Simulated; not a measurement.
## Single-point calculation of Sr2SeO

System: Sr2SeO (4 atoms in the cell).
Method: DFT, PBEsol, plane waves, PAW.

The structure was built on a prototype by a generator; it need not be a known phase. The geometry comes from this level: r2SCAN.

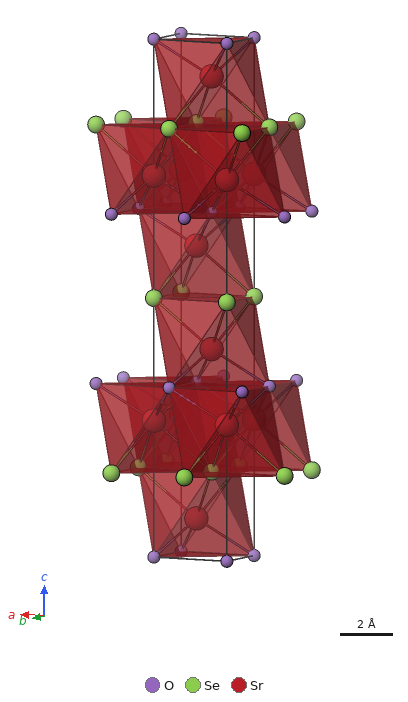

Fig. 1: The structure as given in the input (polyhedral view of the cell 3 times as large as that of the calculation, set on its symmetry axes, seen at an oblique angle; polyhedra are completed across the faces of the cell). An atom can appear more than once, as a periodic image.

Outcome

| quantity | value |
| --- | --- |
| outcome | refused by the program |
| space group (tolerance 0.01 Å) | R-3m (166) |
| hardware | 4 threads of Arm Neoverse V2, 24 GiB of memory available, shared host |

Some settings of this run were drawn to be unusual or wrong. The program refused the input: “YAML parse error: error: line 25 column 5: unknown field `eta`, expected one of e_range, de, sigma, scheme, scissors, drude_damping, nscf_kmesh, kdotp_interpolation, bands, direct_gap_floor, off_mesh_gap_check, smearing_carriers --> <input>:25:5 | 23 | scheme: fermi_dirac 24 | bands: { spectra_wanted_up_to: 15 } 25 | …”

Input file
```yaml
crystal:
  lattice:
    - [2.0061387399, 1.1582447415, 6.6924405968]
    - [-2.0061387399, 1.1582447415, 6.6924405968]
    - [0.0, -2.3164894831, 6.6924405968]
  atoms:
    - { symbol: O, position: [1.0, 0.0, 0.0] }
    - { symbol: Se, position: [0.5, 0.5, 0.5] }
    - { symbol: Sr, position: [0.2634092758, 0.2634092758, 0.2634092758] }
    - { symbol: Sr, position: [0.7365907242, 0.7365907242, 0.7365907242] }
kpoints:
  mp_grid: { grid: [6, 6, 6] }
hamiltonian:
  xc: pbesol
scf:
  occupations: { method: fixed }
output:
  optics:
    e_range: [0, 15]
    de: 0.1
    sigma: 0.15
    scissors: 2.5
    scheme: fermi_dirac
    bands: { spectra_wanted_up_to: 15 }
    eta: 0.1
```

Launched with:
```bash
dft run input.yaml --threads 4 --pin off --max-ram 3686MiB --backend cpu --events-out ev --progress --plain --runs-dir out
```

What the program printed
```
Error: YAML parse error: error: line 25 column 5: unknown field `eta`, expected one of e_range, de, sigma, scheme, scissors, drude_damping, nscf_kmesh, kdotp_interpolation, bands, direct_gap_floor, off_mesh_gap_check, smearing_carriers
  --> <input>:25:5
   |
23 |     scheme: fermi_dirac
24 |     bands: { spectra_wanted_up_to: 15 }
25 |     eta: 0.1
   |     ^ unknown field `eta`, expected one of e_range, de, sigma, scheme, scissors, drude_damping, nscf_kmesh, kdotp_interpolation, bands, direct_gap_floor, off_mesh_gap_check, smearing_carriers
26 | checkpoint: { write: ck, compress: false, write_wavefunctions: false,…
   |
```

The run behind this (4 atoms in its input) lasted 0.01 s of wall time on 4 threads of Arm Neoverse V2. The machine was shared, so the time is rough. The program was a development build.
